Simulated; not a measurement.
## Scatterers in a linear Pt chain

Wanted: T(E), conductance and thermopower of the chain with each of a few defects.

Program: an electronic-structure code. Level of theory: DFT PBE, plane waves, PAW; relaxation of a chain's period, in the first sound run; inputs show where later runs differ. Results are calculated unless marked as measured.

### Step 1. Starting point

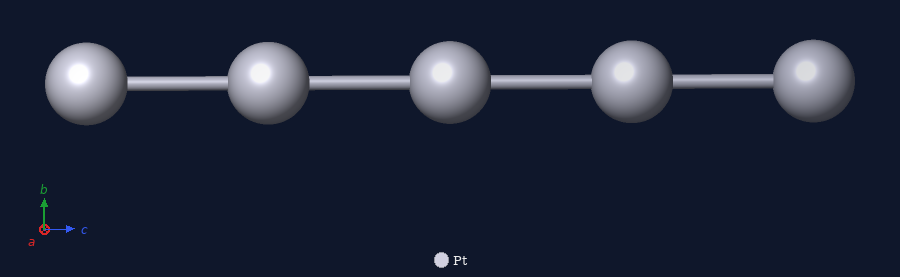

Start, viewed from the side, with the c axis across the page; platinum light grey. 1×1×4 cells are drawn. Some periodic images of atoms are drawn too.

The cell holds 1 atom: 1 Pt. Cell: a = 7.500 Å, b = 7.500 Å, c = 2.530 Å, α = 90.0°, β = 90.0°, γ = 90.0°. Vacuum lies along a and b. The structure's axis is c.

### Step 2. Relaxation of atoms and period

Band widths follow the bond lengths, so the chain is relaxed first. The atoms and the third cell vector are free; the box across stays fixed as vacuum. Moments are seeded so that a magnetic state can form if it lies lower. A Fermi-Dirac smearing is set since the result may be a metal. The pressure printed is a third of the stress's trace over the whole box, vacuum included; only the stress along the axis is relaxed.

File input.yaml:

```yaml
crystal:
  lattice:
    - [7.5, 0.0, 0.0]
    - [0.0, 7.5, 0.0]
    - [0.0, 0.0, 2.5296]
  atoms:
    - { symbol: Pt, position: [0.5, 0.5, 0.0], spin: 0.6 }
magnetization:
  spin_polarized: true
kpoints:
  mp_grid: { grid: [1, 1, 32] }
scf:
  occupations: { method: fermi_dirac, width: 0.05 }
hamiltonian:
  xc: pbe
relax:
  cell: { fix: [a, b, alpha, beta, gamma] }
  max_steps: 60
```

Command:

```bash
$ dft run input.yaml --threads 4 --pin off --max-ram 8192MiB --backend cpu --events-out ev --progress --plain --runs-dir out
```

Numbers of over 12 decimals in the logs are rounded to 6 here.

The log of the run:

```text
Engine: dft, aarch64-unknown-linux-gnu
Pseudopotentials: kind: paw
Pseudopotential: Pt, paw, valence charge 18, recommended cutoff 420 eV (normal), Pt.paw
Functional definition: PBE
  parameter kappa = 0.804
  parameter beta = 0.066725
  exchange = pbe_x(kappa = kappa, mu = beta*pi^2/3)
  correlation = pbe_c(beta = beta)
Crystal: 1 atoms, lattice volume = 142.290 Å³
Basis set: ecut = 420 eV, 2777 PW (Γ), exchange–correlation on 108×108×36 points (8 copies of the dense FFT grid, shifted against one another)
Bands: 14, of which v1, the nominal top of the filled ones, is band 9 counted from 1 (8 counted from 0)
Symmetry: 16 space group operations
Space group: P4/mmm (ITA 123), of the structure as read, at distance tolerance 5.2e-5 Å
Magnetic group: BNS 123.339 (UNI 999), of the structure as read, at distance tolerance 5.2e-5 Å
k-points: 17 of 32
Non-local potential: Pt, projectors of the file, l = 0: 3, l = 1: 2, l = 2: 2, l = 3: 1
PAW form: soft (Blöchl's): semilocal exchange-correlation on the pseudo side does not see the compensation charge
PAW one-centre angular grid: Pt, 590 points (default); XC on 64 Gauss nodes
Initial density: superposition of atomic densities (neutral atoms: chi_scale 0, normalization atom)
Starting moments: Σ|m| = 0.6 μB on 1 of 1 site
Initial wavefunctions: pseudopotential atomic-orbital guess
Functional: x = pbe(κ = 0.804, μ = 0.219515), c = pbe(β = 0.066725)
iter 1 solved again at ethr=2.84e-3 eV; its pass at ethr=3.10e-3 eV (dr2=5.10e-1 eV) is discarded
SCF iter   1: F=—  HF=-12520.005916 eV  |F-HF|=—  |Δ(HF+E_count)|=         —  Δρ=1.17e-2 (↑1.13e-2 ↓1.17e-2)  dr2=5.11e-1  dr2_m=6.74e-3  M=0.564 μB ∫|m|=0.564 μB  β_m=0.30  ethr=2.84e-3  ⟨swp⟩=1.0  Hψ=3062  notcnv=0
Mixer restart at iter 1: flushing history
preconditioner: auto → LDOS  [metal: Δε(μ)=0.104 eV  Ē_g=7.377 eV  σ=0.050 eV  W_gap=0.46  n_scr=20 (ndim 8)  ℏωp=9.8 eV  f_vac=0.709  D(μ)=3.51/eV (n_scr^D=20)]
spin=Collinear: LDOS preconditioning applied to the charge; magnetization (m = ρ↑ − ρ↓) channel mixes plain (no charge-response kernel on spin).
SCF iter   2: F=—  HF=-12520.052017 eV  |F-HF|=—  |Δ(HF+E_count)|=   4.61e-2  Δρ=7.44e-3 (↑6.92e-3 ↓7.44e-3)  dr2=1.62e-1  dr2_m=4.71e-3  M=0.541 μB ∫|m|=0.542 μB  β_m=0.50  ethr=2.84e-3  ⟨swp⟩=2.1  Hψ=628  notcnv=0
SCF iter   3: F=—  HF=-12520.189926 eV  |F-HF|=—  |Δ(HF+E_count)|=         —  Δρ=5.05e-3 (↑4.55e-3 ↓5.05e-3)  dr2=8.17e-3  dr2_m=2.39e-2  M=0.285 μB ∫|m|=0.285 μB  β_m=0.50  ethr=9.01e-4  ⟨swp⟩=2.2  Hψ=970  notcnv=0
Mixer restart at iter 3: flushing history
SCF iter   4: F=—  HF=-12520.203514 eV  |F-HF|=—  |Δ(HF+E_count)|=   1.36e-2  Δρ=3.54e-3 (↑3.54e-3 ↓3.32e-3)  dr2=2.19e-3  dr2_m=1.35e-2  M=0.219 μB ∫|m|=0.219 μB  β_m=0.70  ethr=4.54e-5  ⟨swp⟩=2.8  Hψ=936  notcnv=0  defer=7
SCF iter   5: F=—  HF=-12520.213314 eV  |F-HF|=—  |Δ(HF+E_count)|=   9.80e-3  Δρ=1.09e-3 (↑6.78e-4 ↓1.09e-3)  dr2=6.82e-4  dr2_m=8.23e-4  M=0.088 μB ∫|m|=0.088 μB  β_m=0.75  ethr=1.22e-5  ⟨swp⟩=2.0  Hψ=943  notcnv=0  defer=8
SCF iter   6: F=—  HF=-12520.213350 eV  |F-HF|=—  |Δ(HF+E_count)|=   3.67e-5  Δρ=5.56e-4 (↑3.57e-4 ↓5.56e-4)  dr2=3.39e-5  dr2_m=2.53e-4  M=0.048 μB ∫|m|=0.048 μB  β_m=0.88  ethr=3.79e-6  ⟨swp⟩=2.1  Hψ=830  notcnv=0  defer=10
SCF iter   7: F=—  HF=-12520.213654 eV  |F-HF|=—  |Δ(HF+E_count)|=   3.04e-4  Δρ=1.55e-4 (↑1.05e-4 ↓1.55e-4)  dr2=1.95e-5  dr2_m=1.59e-5  M=0.012 μB ∫|m|=0.012 μB  β_m=0.87  ethr=1.89e-7  ⟨swp⟩=2.0  Hψ=865  notcnv=0  defer=10
SCF iter   8: F=—  HF=-12520.213621 eV  |F-HF|=—  |Δ(HF+E_count)|=   3.32e-5  Δρ=3.61e-5 (↑2.57e-5 ↓3.61e-5)  dr2=1.06e-6  dr2_m=8.58e-7  M=0.003 μB ∫|m|=0.003 μB  β_m=0.94  ethr=1.08e-7  ⟨swp⟩=2.0  Hψ=695  notcnv=0  defer=10
SCF iter   9: F=—  HF=-12520.213625 eV  |F-HF|=—  |Δ(HF+E_count)|=   4.54e-6  Δρ=1.50e-5 (↑7.51e-6 ↓1.50e-5)  dr2=1.43e-7  dr2_m=9.75e-8  M=0.001 μB ∫|m|=0.001 μB  β_m=0.91  ethr=5.86e-9  ⟨swp⟩=2.0  Hψ=752  notcnv=0  defer=10
SCF iter  10: F=—  HF=-12520.213626 eV  |F-HF|=—  |Δ(HF+E_count)|=   1.77e-7  Δρ=3.03e-6 (↑3.03e-6 ↓2.19e-6)  dr2=3.77e-9  dr2_m=6.88e-9  M=0.000 μB ∫|m|=0.000 μB  β_m=0.96  ethr=7.96e-10  ⟨swp⟩=2.1  Hψ=748  notcnv=0  defer=10
SCF iter  11: F=—  HF=-12520.213626 eV  |F-HF|=—  |Δ(HF+E_count)|=   1.20e-8  Δρ=3.99e-7 (↑3.99e-7 ↓3.68e-7)  dr2=2.04e-10  dr2_m=1.71e-10  M=0.000 μB ∫|m|=0.000 μB  β_m=0.98  ethr=2.10e-11  ⟨swp⟩=2.0  Hψ=788  notcnv=0  defer=10
SCF iter  12: F=-12520.213626 eV  HF=-12520.213626 eV  |F-HF|=1.82e-12  |Δ(HF+E_count)|=  2.20e-10  Δρ=9.66e-8 (↑5.91e-8 ↓9.66e-8)  dr2=7.44e-12  dr2_m=4.02e-12  M=-0.000 μB ∫|m|=0.000 μB  ethr=1.13e-12  ⟨swp⟩=1.0  Hψ=1378  notcnv=0
WARN: the starting moments were not kept: the SCF closed with an absolute magnetisation of 2.9e-6 μB, where they sum to 0.6 μB in size (1 site). That is at most 0.1 of that sum. Measured as dr2_m measures the in/out step, that magnetisation stands 3.3e-12 eV from none, at or under the dr2_threshold of 1.0e-7 eV: it is no larger than a step whose dr2_m would equal this threshold. The system may hold no moment; this SC [...]
SCF 1 converged in 12 iterations: F = -12520.213626 eV  dr2 = 7.44e-12
  greatest PAW one-centre occupation: 1.000 electrons in one spin orbital (limit 2), on the Pt atom at site 0 (counted from 0), in its partial waves of l = 0
relax step   1: F+E_penalty+E_count = -12520.21362560 eV  Δ(F+E_penalty+E_count) = +0.000e0 eV  max|allowed force component| = 0.000e0 eV/Å  Δτ_max = 0.0000 Å  P = -1.938 GPa  Ω = 142.290 Å³  fix = [a, b, alpha, beta, gamma]  reactions: a -0.103, b -0.103 GPa  (12 SCF iters, dr2 threshold 1.00e-7 eV, accepted)
Crystal: 1 atoms, lattice volume = 135.353 Å³
Basis set: ecut = 420 eV, 2625 PW (Γ), exchange–correlation on 108×108×36 points (8 copies of the dense FFT grid, shifted against one another)
Initial density: handed on by an earlier stage of this run
Starting moments: Σ|m| = 0.6 μB on 1 of 1 site; this step starts from the density that it was given
Initial wavefunctions: those handed on with the density
iter 1 solved again at ethr=2.70e-5 eV; its pass at ethr=3.10e-3 eV (dr2=4.86e-3 eV) is discarded
SCF iter   1: F=—  HF=-12520.399094 eV  |F-HF|=—  |Δ(HF+E_count)|=         —  Δρ=1.53e-3 (↑1.53e-3 ↓1.12e-3)  dr2=4.72e-3  dr2_m=1.10e-4  M=0.021 μB ∫|m|=0.021 μB  β_m=0.65  ethr=2.70e-5  ⟨swp⟩=1.6  Hψ=3393  notcnv=0
preconditioner: auto → LDOS  [metal: Δε(μ)=0.053 eV  Ē_g=7.984 eV  σ=0.050 eV  W_gap=0.24  n_scr=8 (ndim 8)  ℏωp=10.1 eV  f_vac=0.710  D(μ)=1.68/eV (n_scr^D=8)]
[...]
iter 6 did not close the SCF: its close was put off for a magnetic moment that had not settled (scf_convergence_deferred on its scf_iter line)
SCF iter   6: F=-12520.409228 eV  HF=-12520.409228 eV  |F-HF|=6.71e-9  |Δ(HF+E_count)|=   4.08e-8  Δρ=1.72e-6 (↑1.72e-6 ↓1.29e-6)  dr2=1.00e-9  dr2_m=2.29e-9  M=0.000 μB ∫|m|=0.000 μB  β_m=0.90  ethr=5.56e-10  ⟨swp⟩=2.1  Hψ=1579  notcnv=0
iter 7 did not close the SCF: its close was put off for a magnetic moment that had not settled (scf_convergence_deferred on its scf_iter line)
SCF iter   7: F=-12520.409228 eV  HF=-12520.409228 eV  |F-HF|=3.46e-11  |Δ(HF+E_count)|=   8.11e-9  Δρ=1.98e-7 (↑1.68e-7 ↓1.98e-7)  dr2=2.00e-11  dr2_m=2.86e-11  M=0.000 μB ∫|m|=0.000 μB  β_m=0.95  ethr=5.58e-12  ⟨swp⟩=1.0  Hψ=1411  notcnv=0
SCF iter   8: F=-12520.409228 eV  HF=-12520.409228 eV  |F-HF|=5.46e-12  |Δ(HF+E_count)|=  4.73e-11  Δρ=3.96e-8 (↑3.96e-8 ↓1.89e-8)  dr2=1.30e-12  dr2_m=6.59e-13  M=0.000 μB ∫|m|=0.000 μB  ethr=1.00e-12  ⟨swp⟩=1.0  Hψ=1108  notcnv=0
the starting moments were not kept: the SCF closed with an absolute magnetisation of 1.3e-6 μB, where they sum to 0.6 μB in size (1 site). That is at most 0.1 of that sum. Measured as dr2_m measures the in/out step, that magnetisation stands 7.5e-13 eV from none, at or under the dr2_threshold of 1.0e-7 eV: it is no larger than a step whose dr2_m would equal this threshold.
SCF 3 converged in 8 iterations: F = -12520.409228 eV  dr2 = 1.30e-12
relax step   3: F+E_penalty+E_count = -12520.40922775 eV  Δ(F+E_penalty+E_count) = -1.225e-2 eV  max|allowed force component| = 0.000e0 eV/Å  Δτ_max = 0.0000 Å  P = +0.614 GPa  Ω = 130.138 Å³  energy of the carried Pulay correction = +1.420e-3 eV  fix = [a, b, alpha, beta, gamma]  reactions: a -0.103, b -0.103 GPa  (8 SCF iters, dr2 threshold 1.00e-7 eV, accepted)
[...]
relax step   4: F+E_penalty+E_count = -12520.42194182 eV  Δ(F+E_penalty+E_count) = -1.271e-2 eV  max|allowed force component| = 0.000e0 eV/Å  Δτ_max = 0.0000 Å  P = -0.081 GPa  Ω = 132.273 Å³  energy of the carried Pulay correction = +1.169e-3 eV  fix = [a, b, alpha, beta, gamma]  reactions: a -0.104, b -0.104 GPa  (7 SCF iters, dr2 threshold 1.00e-7 eV, accepted)
Basis set: ecut = 420 eV, 2583 PW (Γ), exchange–correlation on 108×108×32 points (8 copies of the dense FFT grid, shifted against one another)
Initial wavefunctions: pseudopotential atomic-orbital guess (no wavefunctions were taken with the density)
iter 1 solved again at ethr=3.65e-7 eV; its pass at ethr=3.10e-3 eV (dr2=6.57e-5 eV) is discarded
SCF iter   1: F=—  HF=-12520.420653 eV  |F-HF|=—  |Δ(HF+E_count)|=         —  Δρ=7.94e-5 (↑7.94e-5 ↓7.94e-5)  dr2=6.37e-6  dr2_m=1.66e-11  M=-0.000 μB ∫|m|=0.000 μB  β_m=0.65  ethr=3.65e-7  ⟨swp⟩=3.2  Hψ=3826  notcnv=0
preconditioner: auto → LDOS  [metal: Δε(μ)=0.084 eV  Ē_g=8.251 eV  σ=0.050 eV  W_gap=0.37  n_scr=8 (ndim 8)  ℏωp=10.2 eV  f_vac=0.711  D(μ)=1.55/eV (n_scr^D=8)]
spin=Collinear: LDOS preconditioning applied to the charge; magnetization (m = ρ↑ − ρ↓) channel mixes plain (no charge-response kernel on spin).
SCF iter   2: F=—  HF=-12520.420658 eV  |F-HF|=—  |Δ(HF+E_count)|=   5.02e-6  Δρ=2.55e-5 (↑2.55e-5 ↓2.55e-5)  dr2=4.89e-7  dr2_m=3.78e-12  M=-0.000 μB ∫|m|=0.000 μB  β_m=0.57  ethr=3.54e-8  ⟨swp⟩=2.2  Hψ=775  notcnv=0
SCF iter   3: F=—  HF=-12520.420659 eV  |F-HF|=—  |Δ(HF+E_count)|=   6.06e-7  Δρ=6.44e-6 (↑6.44e-6 ↓6.43e-6)  dr2=4.00e-8  dr2_m=8.86e-13  M=-0.000 μB ∫|m|=0.000 μB  β_m=0.73  ethr=2.72e-9  ⟨swp⟩=2.3  Hψ=690  notcnv=0
SCF iter   4: F=—  HF=-12520.420659 eV  |F-HF|=—  |Δ(HF+E_count)|=   1.24e-7  Δρ=9.43e-7 (↑9.42e-7 ↓9.43e-7)  dr2=2.40e-9  dr2_m=1.07e-13  M=-0.000 μB ∫|m|=0.000 μB  β_m=0.69  ethr=2.22e-10  ⟨swp⟩=2.1  Hψ=660  notcnv=0
SCF iter   5: F=—  HF=-12520.420659 eV  |F-HF|=—  |Δ(HF+E_count)|=   5.64e-9  Δρ=2.45e-7 (↑2.38e-7 ↓2.45e-7)  dr2=1.65e-10  dr2_m=3.50e-14  M=-0.000 μB ∫|m|=0.000 μB  β_m=0.67  ethr=1.33e-11  ⟨swp⟩=2.6  Hψ=794  notcnv=0
SCF iter   6: F=—  HF=-12520.420659 eV  |F-HF|=—  |Δ(HF+E_count)|=   4.86e-8  Δρ=3.34e-8 (↑3.20e-8 ↓3.34e-8)  dr2=1.19e-12  dr2_m=6.02e-15  M=-0.000 μB ∫|m|=0.000 μB  β_m=0.72  ethr=1.00e-12  ⟨swp⟩=2.3  Hψ=752  notcnv=0
SCF iter   7: F=-12520.420659 eV  HF=-12520.420659 eV  |F-HF|=1.82e-12  |Δ(HF+E_count)|=  1.82e-12  Δρ=7.46e-9 (↑7.46e-9 ↓6.78e-9)  dr2=1.30e-13  dr2_m=5.31e-16  M=-0.000 μB ∫|m|=0.000 μB  ethr=1.00e-12  ⟨swp⟩=3.8  Hψ=1808  notcnv=0
the starting moments were not kept: the SCF closed with an absolute magnetisation of 3.7e-8 μB, where they sum to 0.6 μB in size (1 site). That is at most 0.1 of that sum. Measured as dr2_m measures the in/out step, that magnetisation stands 6.4e-16 eV from none, at or under the dr2_threshold of 1.0e-11 eV: it is no larger than a step whose dr2_m would equal this threshold.
SCF 5 converged in 7 iterations: F = -12520.420659 eV  dr2 = 1.30e-13
relax step   5: F+E_penalty+E_count = -12520.42065865 eV  Δ(F+E_penalty+E_count) = +1.283e-3 eV  max|allowed force component| = 0.000e0 eV/Å  Δτ_max = 0.0000 Å  P = -0.081 GPa  Ω = 132.273 Å³  fix = [a, b, alpha, beta, gamma]  reactions: a -0.102, b -0.102 GPa  stress off target by 3.75e-2 GPa on what of the cell is left free  SCF on the basis re-selected at this cell (its energy is not comparable with the rows above)  (7 SCF iters)
basis re-selected at this cell: Δ(F+E_penalty+E_count) = +1.283e-3 eV, ΔP = +0.001 GPa vs the last step (what re-selecting the basis moved, of the pressure what is left beyond the Pulay correction that the steps carried, after the strain that the cell walked since its last selection, with what the two solves' SCF thresholds leave and, on support functions, any second-order correction that the steps lacked; it is no measure of the basis error at this ecutwfc). The dense FFT grid was sized anew with the basis: this SCF ran on 54×54×16 points, the steps before it on 54×54×18, so part of this shift can come from that change (see relax.cell in the input reference). [rest of the remark cut]
SCF converged after 7 iterations
Magnetization: -0.0000 μB (9.0000 up, 9.0000 down)
Absolute magnetization: 0.0000 μB (∫|ρ↑−ρ↓|, with the PAW one-centre terms)
Spin contamination: 0.0000 ħ² per cell (⟨S²⟩ above its minimum at these occupations)
Per-site moments (μB) at R_I (Å): [(-2.701743260062344e-8, 0.970000)]
Free energy (F): -12520.420659 eV
Harris-Foulkes:  -12520.420659 eV  (|F-HF|=1.82e-12)
Internal energy: -12520.408357 eV  (E = F + TS)
E sigma→0 (E₀):  -12520.414508 eV
Entropy (-TS):   -0.012301 eV (-12.301 meV/atom)
Fermi energy:    -2.799117 eV
--- Per-component energies (eV) ---
  E_band       = -575.901414
  E_kinetic    = 636.562105
  E_local      = -5406.788342  (includes V_loc(G=0)·N_el)
  E_nonlocal   = 201.842073
  E_hartree    = 2291.274949
  E_xc         = -259.005856
  E_vxc        = -298.766165  (∫ρ·V_xc dr)
  E_paw        = -9455.307257  (= ΣΔE_a)
  E_vpaw       = -291.301165  (= ΣTr[D̂ρ^β])
  E_aug_tail   = 0.000199  (compensation charges beyond the density's cutoff)
  E_ewald      = -528.986228
  E_smearing   = -0.012301  (= −TS)
  E_closure    = 0.000000  (closes the sum)
  Σ components = -12520.420659   (vs F -12520.420659, Δ=0.00e0)
--- Forces (eV/Å), atoms counted from 1 ---
  atom   1  Pt     0.00000000     0.00000000     0.00000000
  max |Σ_I F_I| component: 2.02e-28 eV/Å
--- Stress (GPa, compression-positive) ---
       -0.102381       0.000000       0.000000
        0.000000      -0.102381       0.000000
        0.000000       0.000000      -0.037548
  P = ⅓ Tr σ = -0.0808 GPa (-0.808 kbar)
--- Relaxed structure (4 steps of the walk, 4 accepted, 1 SCFs on fresh bases) ---
  F+E_penalty+E_count = -12520.42065865 eV   max|allowed force component| = 0.000e0 eV/Å   (the final SCF, on the basis selected at the relaxed cell)
  cell:  # Å, volume = 132.2728 Å³
    - [7.5, 0.0, 0.0]
    - [0.0, 7.5, 0.0]
    - [0.0, 0.0, 2.351516]
  atoms:
    - { symbol: Pt, position: [0.5, 0.5, 0.0] }
```

Elapsed: 7.5 s, on 4 threads of Arm Neoverse V1, shared host; peak memory 0.41 GiB; 27 s of CPU time.

Relaxation path:

```
step  energy less that of the first step (eV)  largest force component (eV/Å)  pressure (GPa)  volume (Å³)
   1                                   0.0000                          0.0000           -1.94       142.29
   2                                  -0.1833                          0.0000           -0.87       135.35
   3                                  -0.1956                          0.0000            0.61       130.14
   4                                  -0.2083                          0.0000           -0.08       132.27
  5*                                  -0.2070                          0.0000           -0.08       132.27
```

Relaxation steps marked * repeat the geometry before them on a plane-wave basis chosen anew for their cell, so energy and pressure can jump there.

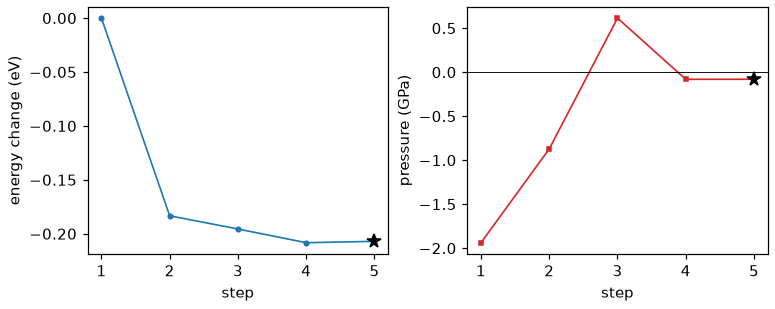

Energy and pressure along the relaxation. Stars mark steps on a basis chosen anew.

```
cell as run  before  after  change
      c (Å)   2.530  2.352  -7.0 %
```

Final coordinates:

```xyz
1
Lattice="7.5000 0.0000 0.0000 0.0000 7.5000 0.0000 0.0000 0.0000 2.3515" Properties=species:S:1:pos:R:3
Pt    3.7500    3.7500    0.0000
```

This step gave:

* energy at zero smearing: -12520.4145 eV
* cell length along the wire: 2.352 Å

The cell's length comes to 2.352 Å with no moment.

[end of part 1 of 5]

[Logs are printed without paths, hosts, clocks, repeated set-up lines and the standing remarks that a program may print on its own settings, such as how far it seeks lower states.]

[Hosts, paths, dates, database ids (printed as entryN), source tags and the programs' standing remarks are cut or masked in the printed files.]
